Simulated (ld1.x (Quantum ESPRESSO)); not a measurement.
**Oxygen: generating and testing an RRKJ potential**

Do these settings give a usable potential? It is generated, then checked for transferability, scattering, ghosts and hardness.

The numbers are computed with ld1.x (Quantum ESPRESSO) 7.5 (LDA (PW92), scalar-relativistic, spin-unpolarised reference atom).

### 1 The atom and the settings

Typed settings, in words:

- element: oxygen (O, Z = 8)
- type: norm-conserving RRKJ (Kleinman–Bylander form)
- frozen core: [He]
- valence charge: 6
- reference configuration: 2s2 2p4
- partial waves: 2s (bound): rc 0.75 bohr; 2p (bound): rc 1.90 bohr; 3d channel at 0.35 Ry: rc 1.55 bohr
- local potential: all-electron potential smoothed inside 0.65 bohr (lloc = -1)
- core correction: a·sin(br)/r model core, default radius (core density twice the valence density)

An earlier all-electron run gives the scale for the radii.

All-electron outer shells of the reference configuration (LDA (PW92), scalar-relativistic, ld1.x):

| shell | level (eV) | outermost node (bohr) | outermost maximum (bohr) |
| --- | --- | --- | --- |
| 1s | -510.87 | – | 0.13 |
| 2s | -23.75 | 0.28 | 0.88 |
| 2p | -9.20 | – | 0.82 |

### 2 Generating the potential

O.in reads:

```
 &input
   title='O', zed=8., rel=1, dft='PW', iswitch=3,
   config='[He] 2s2 2p4 3d-2',
   nld=3, rlderiv=2.05, eminld=-4.0, emaxld=5.0, deld=0.02
 /
 &inputp
   pseudotype=2, tm=.false., rho0=0.01, lloc=-1, rcloc=0.65,
   nlcc=.true.,
   file_pseudopw='O.UPF', file_wfcaegen='ae.wfc', file_wfcncgen='nc.wfc', file_beta='beta', file_chi='chi'
 /
3
2S  1  0   2.00   0.00  0.75  0.75  0.0
2P  2  1   4.00   0.00  1.90  1.90  0.0
3D  3  2  -2.00   0.35  1.55  1.55  0.0
 &test
   configts(1)='2s2 2p4'
 /
```

Started as:

```bash
ld1.x < O.in > O.out
```

Output in O.out (without the banner and most projector matrices):

```text
     Program LD1 v.7.5
     --------------------------- All-electron run ----------------------------

     O
     scalar relativistic calculation

     atomic number is  8.00
     dft =PW   lsd =0 sic =0 latt =0  beta=0.20 tr2=1.0E-14
     Exchange-correlation= PW
                           (   1   4   0   0   0   0   0)
     mesh =1095 r(mesh) =  99.04343 a.u. xmin = -7.00 dx = 0.01250
     1 Ry =  13.60569312 eV, c = 137.03599908

     n l     nl                  e(Ry)          e(Ha)          e(eV)
     1 0     1S 1( 2.00)       -37.5480       -18.7740      -510.8670
     2 0     2S 1( 2.00)        -1.7458        -0.8729       -23.7535
     2 1     2P 1( 4.00)        -0.6760        -0.3380        -9.1976

     final scf error:  1.3E-15 reached in  28 iterations

     Etot =    -149.052510 Ry,     -74.526255 Ha,   -2027.962713 eV

     Ekin =     148.546932 Ry,      74.273466 Ha,    2021.083973 eV
     Encl =    -354.760019 Ry,    -177.380009 Ha,   -4826.755947 eV
     Eh   =      72.705171 Ry,      36.352585 Ha,     989.204239 eV
     Exc  =     -15.544594 Ry,      -7.772297 Ha,    -211.494978 eV

     normalization and overlap integrals

     s(1S/1S) =  1.000000  <r> =   0.2007  <r2> =    0.0544  r(max) =   0.1298
     s(2S/2S) =  1.000000  <r> =   1.1472  <r2> =    1.6041  r(max) =   0.8786
     s(2P/2P) =  1.000000  <r> =   1.2642  <r2> =    2.1308  r(max) =   0.8151

     ------------------------ End of All-electron run ------------------------

     --------------------- Generating NC pseudopotential ---------------------

      Generating local potential from pseudized AE potential:
      Matching radius rcloc =   0.6500

      Local pseudo, rcloc= 0.651 Estimated cut-off energy=    56.22 Ry

      Computing core charge for nlcc:

       r > 0.34 : true rho core
       r < 0.34 : rho core = a sin(br)/r    a=  12.62  b=   7.53

      Integrated core pseudo-charge :   0.84

      Wfc   2S  rcut= 0.756  Estimated cut-off energy=       75.12 Ry
      Using 4 Bessel functions for this wfc, rho(0) = 0.010
      This function has    0 nodes for 0 < r <    0.756

      Wfc   2P  rcut= 1.907  Estimated cut-off energy=       49.21 Ry
      This function has    0 nodes for 0 < r <    1.907

      Wfc   3D  rcut= 1.561  Estimated cut-off energy=       90.75 Ry
      This function has    0 nodes for 0 < r <    1.561

     ------------------- End of pseudopotential generation -------------------

     [... the all-electron block is printed once more ...]


     Computing logarithmic derivative in   2.04281
     Computing logarithmic derivative in   2.04281
     Computing the partial wave expansion
     R is outside the sphere for l=    0 j= 0.00
     R is outside the sphere for l=    1 j= 0.00
     R is outside the sphere for l=    2 j= 0.00

     ---------------------- Testing the pseudopotential ----------------------

     O
     scalar relativistic calculation

     atomic number is  8.00   valence charge is  6.00
     dft =PW   lsd =0 sic =0 latt =0  beta=0.20 tr2=1.0E-14
     mesh =1095 r(mesh) =  99.04343 xmin = -7.00 dx = 0.01250

     n l     nl             e AE (Ry)        e PS (Ry)    De AE-PS (Ry)
     1 0     2S   1( 2.00)       -1.74585       -1.74589        0.00004
     2 1     2P   1( 4.00)       -0.67601       -0.67601        0.00000

     eps = 1.6E-17  iter =  4

     Etot =    -149.052510 Ry,     -74.526255 Ha,   -2027.962713 eV
     Etotps =   -32.513418 Ry,     -16.256709 Ha,    -442.367584 eV

     Ekin =      18.783907 Ry,       9.391954 Ha,     255.568076 eV
     Encl =     -69.939405 Ry,     -34.969702 Ha,    -951.574078 eV
     Ehrt =      26.317103 Ry,      13.158551 Ha,     358.062424 eV
     Ecxc =      -8.242362 Ry,      -4.121181 Ha,    -112.143046 eV
     (Ecc =      -1.824174 Ry,      -0.912087 Ha,     -24.819158 eV)
     Epseu=       0.567339 Ry,       0.283669 Ha,       7.719040 eV

     ---------------------- End of pseudopotential test ----------------------
```

Wall time 1 s (1 thread of Neoverse-V1, shared host). (Generation and the later configuration tests together.)

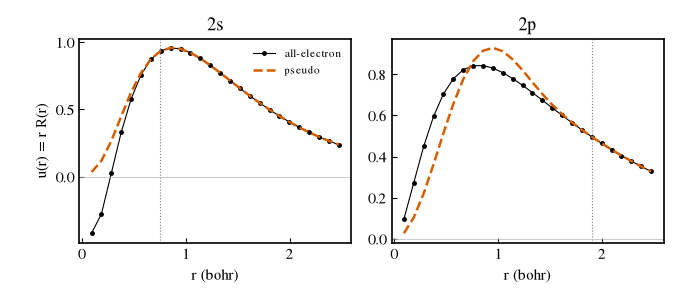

Bound waves of the atom and their pseudo partners (2s, 2p), with the matching radii dotted. The curves join 26 sampled radii.

### 3 Transferability test

O.test.in reads:

```
 &input
   title='O', zed=8., rel=1, dft='PW', iswitch=2,
   config='[He] 2s2 2p4 3d-2'
 /
 &test
   file_pseudo='O.UPF', nconf=10,
   configts(1)='2s2 2p4',
   configts(2)='2s2 2p3',
   configts(3)='2s2 2p2',
   configts(4)='2s2 2p1',
   configts(5)='2s1 2p4',
   configts(6)='2s2 2p0',
   configts(7)='2s2 2p4.3',
   configts(8)='2s2 2p3.5',
   configts(9)='2s2 2p4', lsdts(9)=1,
   configts(10)='2s2 2p3', lsdts(10)=1
 /
```

Started as:

```bash
ld1.x < O.test.in > O.test.out
```

O.test.out, the pseudopotential blocks, each with the warnings that came before it:

```text
     ---------------------- Testing the pseudopotential ----------------------

     O
     scalar relativistic calculation

     atomic number is  8.00   valence charge is  6.00
     dft =PW   lsd =0 sic =0 latt =0  beta=0.20 tr2=1.0E-14
     mesh =1095 r(mesh) =  99.04343 xmin = -7.00 dx = 0.01250

     n l     nl             e AE (Ry)        e PS (Ry)    De AE-PS (Ry)
     1 0     2S   1( 2.00)       -1.74585       -1.74589        0.00004
     2 1     2P   1( 4.00)       -0.67601       -0.67601        0.00000

     eps = 2.4E-16  iter = 12

     Etot =    -149.052510 Ry,     -74.526255 Ha,   -2027.962713 eV
     Etotps =   -32.513418 Ry,     -16.256709 Ha,    -442.367582 eV

     Ekin =      18.783907 Ry,       9.391954 Ha,     255.568078 eV
     Encl =     -69.939405 Ry,     -34.969702 Ha,    -951.574078 eV
     Ehrt =      26.317103 Ry,      13.158551 Ha,     358.062423 eV
     Ecxc =      -8.242362 Ry,      -4.121181 Ha,    -112.143046 eV
     (Ecc =      -1.824174 Ry,      -0.912087 Ha,     -24.819158 eV)
     Epseu=       0.567339 Ry,       0.283669 Ha,       7.719040 eV

     ---------------------- End of pseudopotential test ----------------------

     ---------------------- Testing the pseudopotential ----------------------

     O
     [...]
     n l     nl             e AE (Ry)        e PS (Ry)    De AE-PS (Ry)
     1 0     2S   1( 2.00)       -2.89585       -2.89633        0.00047
     2 1     2P   1( 3.00)       -1.80734       -1.78987       -0.01747  !

     eps = 4.3E-15  iter =  9

     Etot =    -147.833561 Ry,     -73.916780 Ha,   -2011.378058 eV
     Etotps =   -31.300449 Ry,     -15.650224 Ha,    -425.864302 eV
     dEtot_ae =       1.218950 Ry
     dEtot_ps =       1.212969 Ry,   Delta E=       0.005981 Ry

     [...]
     ---------------------- End of pseudopotential test ----------------------

     ---------------------- Testing the pseudopotential ----------------------

     O
     [...]
     n l     nl             e AE (Ry)        e PS (Ry)    De AE-PS (Ry)
     1 0     2S   1( 2.00)       -4.26460       -4.24115       -0.02345  !
     2 1     2P   1( 2.00)       -3.18663       -3.10512       -0.08151  !

     eps = 7.8E-16  iter =  9

     Etot =    -145.355710 Ry,     -72.677855 Ha,   -1977.665183 eV
     Etotps =   -28.867002 Ry,     -14.433501 Ha,    -392.755566 eV
     dEtot_ae =       3.696800 Ry
     dEtot_ps =       3.646416 Ry,   Delta E=       0.050384 Ry

     [...]
     ---------------------- End of pseudopotential test ----------------------

     Warning: n=2, l=1 expected 0 nodes, found 1
     ---------------------- Testing the pseudopotential ----------------------

     O
     [...]
     n l     nl             e AE (Ry)        e PS (Ry)    De AE-PS (Ry)
     1 0     2S   1( 2.00)       -5.81439       -5.72571       -0.08868  !
     2 1     2P   1( 1.00)       -4.78075       -4.56439       -0.21636  !

     eps = 5.6E-15  iter =  9

     Etot =    -141.388937 Ry,     -70.694469 Ha,   -1923.694490 eV
     Etotps =   -25.042357 Ry,     -12.521179 Ha,    -340.718625 eV
     dEtot_ae =       7.663573 Ry
     dEtot_ps =       7.471061 Ry,   Delta E=       0.192512 Ry

     [...]
     ---------------------- End of pseudopotential test ----------------------

     ---------------------- Testing the pseudopotential ----------------------

     O
     [...]
     n l     nl             e AE (Ry)        e PS (Ry)    De AE-PS (Ry)
     1 0     2S   1( 1.00)       -2.90617       -2.93107        0.02490  !
     2 1     2P   1( 4.00)       -1.81336       -1.82197        0.00861  !

     eps = 3.3E-16  iter =  9

     Etot =    -146.742899 Ry,     -73.371449 Ha,   -1996.538851 eV
     Etotps =   -30.192663 Ry,     -15.096331 Ha,    -410.792101 eV
     dEtot_ae =       2.309611 Ry
     dEtot_ps =       2.320755 Ry,   Delta E=      -0.011144 Ry

     [...]
     ---------------------- End of pseudopotential test ----------------------

     ---------------------- Testing the pseudopotential ----------------------

     O
     [...]
     n l     nl             e AE (Ry)        e PS (Ry)    De AE-PS (Ry)
     1 0     2S   1( 2.00)       -7.51614       -7.30924       -0.20690  !
     2 1     2P   1( 0.00)       -6.56122       -6.12383       -0.43740  !

     eps = 1.3E-15  iter =  7

     Etot =    -135.732168 Ry,     -67.866084 Ha,   -1846.730222 eV
     Etotps =   -19.704778 Ry,      -9.852389 Ha,    -268.097157 eV
     dEtot_ae =      13.320342 Ry
     dEtot_ps =      12.808640 Ry,   Delta E=       0.511702 Ry

     [...]
     ---------------------- End of pseudopotential test ----------------------

     ---------------------- Testing the pseudopotential ----------------------

     O
     [...]
     n l     nl             e AE (Ry)        e PS (Ry)    De AE-PS (Ry)
     1 0     2S   1( 2.00)       -1.45412       -1.45226       -0.00186
     2 1     2P   1( 4.30)       -0.39409       -0.39453        0.00044

     eps = 8.8E-15  iter = 10

     Etot =    -149.212254 Ry,     -74.606127 Ha,   -2030.136134 eV
     Etotps =   -32.673268 Ry,     -16.336634 Ha,    -444.542462 eV
     dEtot_ae =      -0.159743 Ry
     dEtot_ps =      -0.159851 Ry,   Delta E=       0.000107 Ry

     [...]
     ---------------------- End of pseudopotential test ----------------------

     ---------------------- Testing the pseudopotential ----------------------

     O
     [...]
     n l     nl             e AE (Ry)        e PS (Ry)    De AE-PS (Ry)
     1 0     2S   1( 2.00)       -2.29006       -2.29213        0.00207
     2 1     2P   1( 3.50)       -1.20771       -1.20303       -0.00468

     eps = 9.6E-15  iter =  9

     Etot =    -148.584619 Ry,     -74.292310 Ha,   -2021.596731 eV
     Etotps =   -32.046414 Ry,     -16.023207 Ha,    -436.013677 eV
     dEtot_ae =       0.467891 Ry
     dEtot_ps =       0.467003 Ry,   Delta E=       0.000888 Ry

     [...]
     ---------------------- End of pseudopotential test ----------------------

     ---------------------- Testing the pseudopotential ----------------------

     O
     [...]
     n l     nl             e AE (Ry)        e PS (Ry)    De AE-PS (Ry)
     1 0     2S   1( 1.00)       -1.83396       -1.83775        0.00379
     2 1     2P   1( 3.00)       -0.76115       -0.76081       -0.00034
     1 0     2S   2( 1.00)       -1.60666       -1.60438       -0.00229
     2 1     2P   2( 1.00)       -0.54438       -0.54792        0.00354

     eps = 1.2E-15  iter = 14

     Etot =    -149.160770 Ry,     -74.580385 Ha,   -2029.435664 eV
     Etotps =   -32.619494 Ry,     -16.309747 Ha,    -443.810819 eV
     dEtot_ae =      -0.108260 Ry
     dEtot_ps =      -0.106076 Ry,   Delta E=      -0.002184 Ry

     [...]
     ---------------------- End of pseudopotential test ----------------------

     ---------------------- Testing the pseudopotential ----------------------

     O
     [...]
     n l     nl             e AE (Ry)        e PS (Ry)    De AE-PS (Ry)
     1 0     2S   1( 1.00)       -3.02861       -3.03896        0.01035  !
     2 1     2P   1( 3.00)       -1.94261       -1.92730       -0.01531  !
     1 0     2S   2( 1.00)       -2.61864       -2.61695       -0.00169
     2 1     2P   2( 0.00)       -1.52891       -1.52442       -0.00449

     eps = 1.7E-16  iter = 12

     Etot =    -148.139850 Ry,     -74.069925 Ha,   -2015.545345 eV
     Etotps =   -31.597047 Ry,     -15.798524 Ha,    -429.899731 eV
     dEtot_ae =       0.912660 Ry
     dEtot_ps =       0.916370 Ry,   Delta E=      -0.003710 Ry

     [...]
     ---------------------- End of pseudopotential test ----------------------
```

Energies count from the reference configuration 2s2 2p4; the error is all-electron less pseudo. Spin-polarised rows fill open shells by Hund's rule and count from the unpolarised reference. A star marks tests that logged a warning.

| valence configuration | charge | ΔE all-electron (eV) | error AE − PS (meV) |
| --- | --- | --- | --- |
| 2s2 2p3 | +1 | 16.585 | +81 |
| 2s2 2p2 | +2 | 50.298 | +686 |
| 2s2 2p1 * | +3 | 104.268 | +2619 |
| 2s1 2p4 | +1 | 31.424 | -152 |
| 2s2 2p0 | +4 | 181.232 | +6962 |
| 2s2 2p4.3 | -0.3 | -2.173 | +1.5 |
| 2s2 2p3.5 | +0.5 | 6.366 | +12 |
| 2s2 2p4 (spin-polarised) | 0 | -1.473 | -30 |
| 2s2 2p3 (spin-polarised) | +1 | 12.417 | -50 |

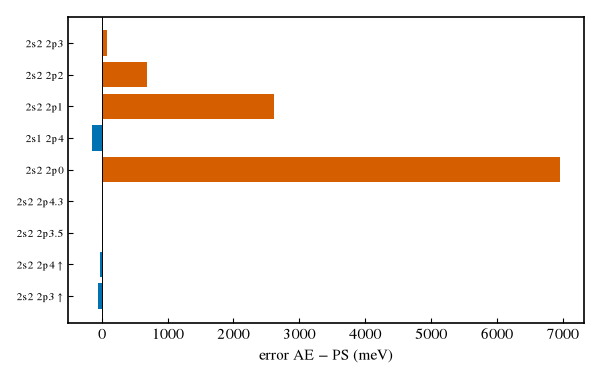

Error of the potential in each test configuration; ↑ marks spin-polarised tests.

### 4 Does it scatter like the atom?

Taken from the files of the generation run. The phase is arctan(r·u′/u) with u = r·R, unwrapped, with energies in Ry. A pole is an energy at which the radial function vanishes at the test radius. The pseudo phase is shifted by a multiple of π to meet the all-electron one at the reference energy. Levels narrower than the energy grid can be missing from the poles. The last column is the largest difference on the grid between −1 and +1 Ry.

| channel | radius (bohr) | reference (Ry) | poles AE | poles PS | window around the reference with phases within 0.05 rad (Ry) | largest difference near zero (rad) |
| --- | --- | --- | --- | --- | --- | --- |
| s | 2.04 | -1.75 | -1.30 | -1.30 | the whole range | 0.002 |
| p | 2.04 | -0.68 | -0.17 | -0.16 | below 1.6 | 0.018 |
| d | 2.04 | 0.35 | none | none | the whole range | 0.000 |

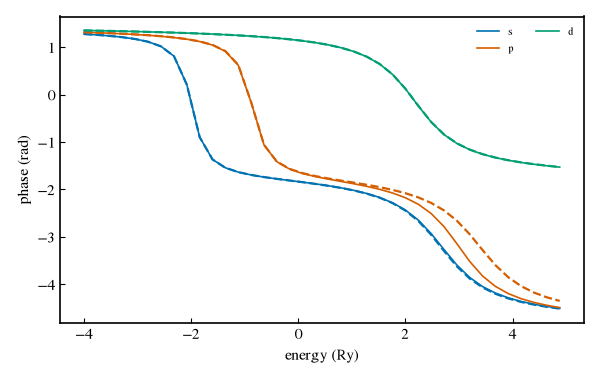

All-electron (solid) and pseudo (dashed) phases against energy.

### 5 Plane-wave convergence, by spherical Bessel functions

This step uses the generator's waves and projectors in a separate script. Basis: spherical Bessel functions vanishing at 20 bohr, q² up to the cutoff; potential fixed at the reference.

All-electron valence levels (Ry): 2s -1.7458, 2p -0.6760. The lowest levels of each channel (Ry) by cutoff; the last column sums, over occupied levels, occupation times the distance from the level at 400 Ry. A positive value at high cutoff is not a bound level.

```
cutoff (Ry)     s #1     p #1    d #1    f #1  Σ f·Δε (mRy)
          8  -1.4470  -0.1116  0.0797  0.1208        2855.4
         18  -1.4708  -0.5246  0.0797  0.1208        1156.1
         30  -1.5442  -0.6699  0.0797  0.1208         427.7
         50  -1.6601  -0.6759  0.0797  0.1208         172.0
         70  -1.7070  -0.6760  0.0797  0.1208          77.9
        110  -1.7367  -0.6760  0.0797  0.1208          18.5
        140  -1.7428  -0.6760  0.0797  0.1208           6.2
        160  -1.7444  -0.6760  0.0797  0.1208           3.1
        200  -1.7456  -0.6760  0.0797  0.1208           0.5
        260  -1.7459  -0.6760  0.0797  0.1208           0.0
        400  -1.7459  -0.6760  0.0797  0.1208           0.0
```

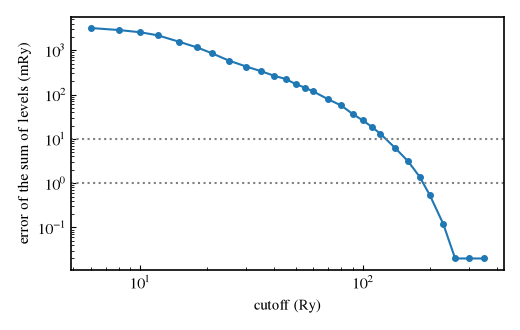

Occupation-weighted error of the valence levels against the cutoff; the dotted lines mark 10 and 1 mRy.

The sum stays within 10 mRy from 140 Ry and within 1 mRy from 200 Ry. The sum leaves out empty levels, which can need more. Ghost test: no level below the all-electron spectrum of its channel (s, p, d, f tested).

### 6 Results

| quantity | value |
| --- | --- |
| cutoffs for 10 and 1 mRy, occupied levels | 140 Ry and 200 Ry |
| bound ghosts | none found |
| largest test error (AE − PS), unpolarised tests | +6962 meV, for 2s2 2p0 |
| largest phase difference near zero energy, channels read | 0.018 rad |

In words: The worst unpolarised test, 2s2 2p0, is off by 6962 meV on 181.2 eV; by total energies transferability rates as poor. That test lies far up in energy; among those under 40 eV, nearer to bonding, the largest error is 152 meV. It counts as very hard, with 140 Ry needed at the looser tolerance. The slowest occupied level is 2s: taken alone it needs 180 Ry to come within 1 mRy, against 35 Ry for 2p. No bound ghost shows below the valence levels. Near zero energy the phases of the channels with partial waves agree within 0.018 rad. These are tests on the free atom; a crystal test is still owed.
